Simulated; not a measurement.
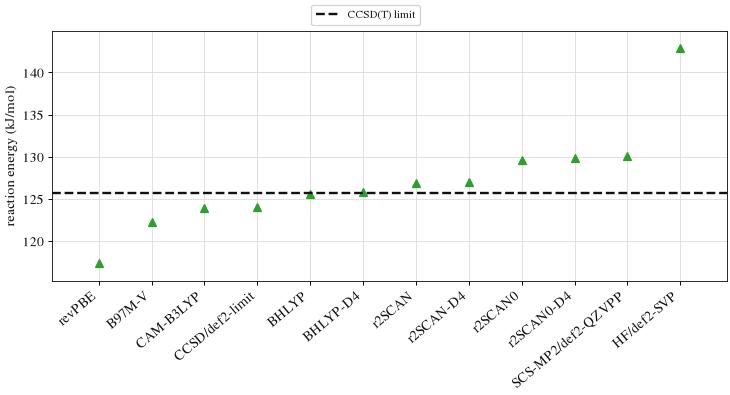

Electronic reaction energy of ZrH₃O₃Cl ([OH][Zr]([OH])([OH])[Cl]) + CH₇SbSi ([CH3][SbH][SiH3]) → CH₆O₃Zr ([CH3][Zr]([OH])([OH])[OH]) + SiSbH₄Cl ([SiH3][SbH][Cl]) (SMILES in brackets) at several levels (functionals in def2-TZVPP unless a basis is named), isolated molecules at PBE0-D4 triple-zeta geometries, minima by their frequencies, no zero-point or thermal terms. The line is frozen-core CCSD(T) at the basis limit (MP2 extrapolated from triple and quadruple zeta, plus CCSD(T) less MP2 in a smaller set). No dispersion term is added to revPBE, CAM-B3LYP, BHLYP, r2SCAN and r2SCAN0. The distance of SCS-MP2/def2-QZVPP and HF/def2-SVP to the limit includes basis error. Core potentials past Kr. The limit lies 9.1 kJ/mol from CCSD(T)/def2-TZVPP, so the line itself is uncertain by a part of that.

### What do zero-point energy and temperature add?

Zero-point change −4.8 kJ/mol; at 298.15 K and 1 bar the CCSD(T) limit plus thermal terms gives an enthalpy of reaction of 121.4 and a free energy of 119.4 kJ/mol (harmonic PBE0-D4 modes, ideal gas).

### What range do the values span, the line included?

From 117.3 kJ/mol (revPBE) to 142.9 kJ/mol (HF/def2-SVP).

Note: outer-core shells are correlated without core-valence functions, which makes the correlated values less sure; spin-orbit coupling is left out, and with Sb it can shift these values.
